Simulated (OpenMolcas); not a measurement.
**HS (SMILES [SH]), step by step**

Aim: a single-point energy (doublet HS, ROHF/ANO-S-MB), then the vertical excitations (doublet HS, CASSCF(7,5)/ANO-S-VDZP), then the excited states (doublet HS, CASPT2(7,5)/ANO-S-VDZP), then a single-point energy (doublet HS, CASPT2(7,5)/ANO-S-VDZP) of HS. 

The results are computed with OpenMolcas 26.06.

### Step 1. Starting point

The species is HS (2 atoms), meant as a doublet with charge 0. SMILES: `[SH]`. The coordinates come from a PBE0-D4/def2-TZVP relaxation.

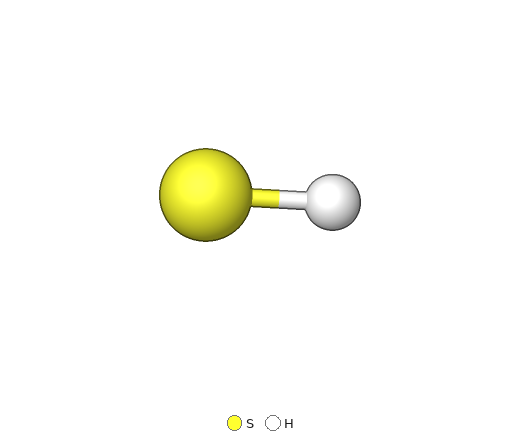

The structure, seen from a chosen angle (sulfur yellow, hydrogen white).

### Step 2. A single-point energy at ROHF/ANO-S-MB (run 1)

The input, mol.xyz:

```xyz
2

S      0.574560    -0.187810     0.295460
H     -0.574560     0.187810    -0.295460
```

The input, step1.input:

```
>>> EXPORT MOLCAS_PRINT=2

&GATEWAY
 Coord = mol.xyz
 Basis = ANO-S-MB
 Group = NoSym

&SEWARD

&SCF
 UHF
 Spin = 2
 PrOrbitals = 0

&RASSCF
 FileOrb = $Project.UnaOrb
 Spin = 2
 Nactel = 1 0 0
 Inactive = 8
 Ras2 = 1
 OutOrbitals = Canonical
 OrbListing = Nothing
```

Run with:

```bash
$ export MOLCAS_MEM=1860
$ pymolcas step1.input > step1.log
```

Log, shortened:

```text
--- Start Module: gateway ---
[...]
--- Stop Module: gateway /rc=_RC_ALL_IS_WELL_ ---
[...]
      Basis functions           10
[...]
--- Start Module: scf ---
[...]
       Convergence after   8 Iterations
[...]
::    Total SCF energy                               -398.0405945736
[...]
      Total spin, S                                     0.5010382254
[...]
--- Stop Module: scf /rc=_RC_ALL_IS_WELL_ ---
[...]
--- Start Module: rasscf ---
[...]
      Number of active orbitals                  1
[...]
      Spin quantum number                      0.5
[...]
      Active orbitals                            1
[...]
      Number of CSFs                             1
[...]
      Number of root(s) required                 1
[...]
      Convergence after  5 iterations
[...]
      printout of CI-coefficients larger than  0.05 for root  1
      energy=    -398.040063
      conf/sym  1     Coeff  Weight
             1  u   1.00000 1.00000
      Natural orbitals and occupation numbers for root  1
      sym 1:   1.000000
      ************************************************************************************************************************
      *                                                    Final results                                                     *
[...]
::    RASSCF root number  1 Total energy:   -398.04006344
[...]
      Total electronic charge=   17.000000
      Total            charge=   -0.000000
[...]
      Dipole Moment (debye):
      Origin of the operator (angstrom)=    0.5394   -0.1763    0.2774
                   X= -8.8336E-01               Y=  2.8875E-01               Z= -4.5426E-01           Total=  1.0344E+00
      Quadrupole Moment (debye*angstrom):
[...]
--- Stop Module: rasscf /rc=_RC_ALL_IS_WELL_ ---
[...]
```

It took 4.2 s on 1 thread of AMD EPYC 7R43 (Zen 3), shared host; peak memory 0.37 GiB.

### Step 3. The vertical excitations at CASSCF(7,5)/ANO-S-VDZP (RICD fitting, 3 states averaged) (run 2)

mol.xyz is that of step 2.

The input, step2.inp:

```
* HS CASSCF

&gateway
 coord=mol.xyz
 basis=ANO-S-MB
 group=NoSym

&seward

&rasscf
 fileorb=$CurrDir/step1.RasOrb
 spin=2
 nactel=7 0 0
 inactive=5
 ras2=5
 ciroot=3 3 1
 orblisting=Nothing
>>> COPY $Project.RunFile RUNFIL1
>>> COPY $Project.RasOrb INPORB

&gateway
 coord=mol.xyz
 basis=ANO-S-VDZP
 group=NoSym
 ricd

&seward
>>> COPY $Project.RunFile RUNFIL2

&expbas

&rasscf
 fileorb=$Project.ExpOrb
 spin=2
 nactel=7 0 0
 inactive=5
 ras2=5
 ciroot=3 3 1
 orblisting=Nothing
 orbappear=Compact
```

Run with:

```bash
$ export MOLCAS_MEM=1860
$ pymolcas step2.inp > step2.log
```

Log, shortened:

```text
--- Start Module: gateway ---
[...]
      Basis functions           10
[...]
      Number of active orbitals                  5
[...]
      Spin quantum number                      0.5
[...]
      Active orbitals                            5
[...]
      Number of CSFs                            40
[...]
      Number of root(s) required                 3
[...]
      Convergence after  4 iterations
[...]
      printout of CI-coefficients larger than  0.05 for root  1
      energy=    -398.058001
      conf/sym  11111     Coeff  Weight
             1  222u0  -0.98331 0.96689
             3  22u20  -0.12908 0.01666
            22  202u2  -0.10358 0.01073
[...]
      Natural orbitals and occupation numbers for root  1
      sym 1:   1.998384   1.971959   1.999496   1.000000   0.030161
      Natural orbitals and occupation numbers for root  2
      sym 1:   1.998384   1.971959   1.000000   1.999496   0.030161
      Natural orbitals and occupation numbers for root  3
      sym 1:   1.981881   0.999856   1.999050   1.999050   0.020162
      ************************************************************************************************************************
      *                                                    Final results                                                     *
[...]
::    RASSCF root number  1 Total energy:   -398.05800125
::    RASSCF root number  2 Total energy:   -398.05800125
::    RASSCF root number  3 Total energy:   -397.90577579
[...]
      Basis functions           23
[...]
      Convergence after 12 iterations
[...]
      Natural orbitals and occupation numbers for root  1
      sym 1:   1.997250   1.975498   1.999108   1.000000   0.028144
      Natural orbitals and occupation numbers for root  2
      sym 1:   1.997250   1.975498   1.000000   1.999108   0.028144
      Natural orbitals and occupation numbers for root  3
      sym 1:   1.981736   0.999975   1.998797   1.998797   0.020695
      ************************************************************************************************************************
      *                                                    Final results                                                     *
[...]
::    RASSCF root number  1 Total energy:   -398.10947743
::    RASSCF root number  2 Total energy:   -398.10947743
::    RASSCF root number  3 Total energy:   -397.95033361
[...]
      Total electronic charge=   17.000000
      Total            charge=   -0.000000
[...]
```

It took 8.1 s on 1 thread of AMD EPYC 7R43 (Zen 3), shared host; peak memory 0.36 GiB.

Run 3 isn't shown in full; the table further down has it.

### Step 4. The distorted shape: the energy at CASPT2(7,5)/ANO-S-VDZP (RICD fitting, ipea shift 0.25 Eh, pt2 variant SS) (run 4)

The input, step4.inp:

```
* HS CASPT2

&GATEWAY
  Coord
  2
  angstrom
  S        0.689466      -0.225370       0.354549
  H       -0.574560       0.187810      -0.295460
  Basis=ANO-S-VDZP
  Group=NoSym
  RICD

&SEWARD

&RASSCF
  FileOrb=$CurrDir/step2.RasOrb
  Spin=2
  Nactel=7 0 0
  Inactive=5
  Ras2=5
  OrbListing=Nothing
  OrbAppear=Compact

&CASPT2
  Imaginary=0.2

&RASSI
  NrOfJobIphs=1 all
  IphNames
  JOBMIX
  EJob
```

Run with:

```bash
$ export MOLCAS_MEM=1860
$ pymolcas step4.inp > step4.log
```

Log, shortened:

```text
--- Start Module: gateway ---
[...]
--- Stop Module: gateway /rc=_RC_ALL_IS_WELL_ ---
[...]
      Basis functions           23
[...]
      Number of active orbitals                  5
[...]
      Spin quantum number                      0.5
[...]
      Active orbitals                            5
[...]
      Number of CSFs                            40
[...]
      Number of root(s) required                 1
[...]
      Convergence after 12 iterations
[...]
      printout of CI-coefficients larger than  0.05 for root  1
      energy=    -398.105926
      conf/sym  11111     Coeff  Weight
             3  22u20   0.98924 0.97860
            35  20u22   0.13319 0.01774
      Natural orbitals and occupation numbers for root  1
      sym 1:   1.997273   1.963235   1.000000   1.999578   0.039914
      ************************************************************************************************************************
      *                                                    Final results                                                     *
[...]
::    RASSCF root number  1 Total energy:   -398.10592553
[...]
      Total electronic charge=   17.000000
      Total            charge=   -0.000000
[...]
      Dipole Moment (debye):
      Origin of the operator (angstrom)=    0.6508   -0.2127    0.3347
                   X= -6.8677E-01               Y=  2.2449E-01               Z= -3.5316E-01           Total=  8.0422E-01
      Quadrupole Moment (debye*angstrom):
[...]
--- Start Module: caspt2 ---
[...]
      E2 (Variational):          -0.1043511311
      Total energy:            -398.2102766582
[...]
      Reference weight:           0.95194
[...]
::    CASPT2 Root  1     Total energy:   -398.21027666
[...]
--- Stop Module: caspt2 /rc=_RC_ALL_IS_WELL_ ---
--- Start Module: rassi ---
[...]
 ###    WARNING: EJOB used when HEFF is available, possible                  ###
 ###    extra interaction between states is ignored!                         ###
 ###############################################################################
[...]
::    RASSI State    1     Total energy:    -398.21027665818781
[...]
  SPIN-FREE ENERGIES:
  (Shifted by EMIN (a.u.) =       -398.2102766582)
 SF State       Relative EMIN(au)   Rel lowest level(eV)    D:o, cm**(-1)
     1             0.0000000000        0.0000000000              0.0000
[...]
--- Stop Module: rassi /rc=_RC_ALL_IS_WELL_ ---
[...]
```

It took 3.9 s on 1 thread of AMD EPYC 7R43 (Zen 3), shared host; peak memory 0.081 GiB.

### Step 5. All runs side by side

```tsv
run	level	integral approximation	task	partner	energy (Eh)	dipole moment (D) of the reference	wall time
1	ROHF/ANO-S-MB	none	energy	base	-398.040063	1.03	4.2 s
2	CASSCF(7,5)/ANO-S-VDZP (RICD fitting, 3 states averaged)	RICD	excited	base	-398.109477	0.85	8.1 s
3	CASPT2(7,5)/ANO-S-VDZP (RICD fitting, ipea shift 0.25 Eh, pt2 variant MS, 3 states averaged)	RICD	excited	base	-398.214891	0.85	4.5 s
4	CASPT2(7,5)/ANO-S-VDZP (RICD fitting, ipea shift 0.25 Eh, pt2 variant SS)	RICD	energy	S1–H2 1.48 Å	-398.210277	0.80	3.9 s
```

### Step 6. Outcome

| quantity | value |
| --- | --- |
| distorted shape: total energy | -398.21028 Eh |
| distorted shape: dipole moment (CASSCF density) | 0.80 D |

In run 1 the basis is minimal, so the values are rough. All runs together took 21 s, the longest 8.1 s.
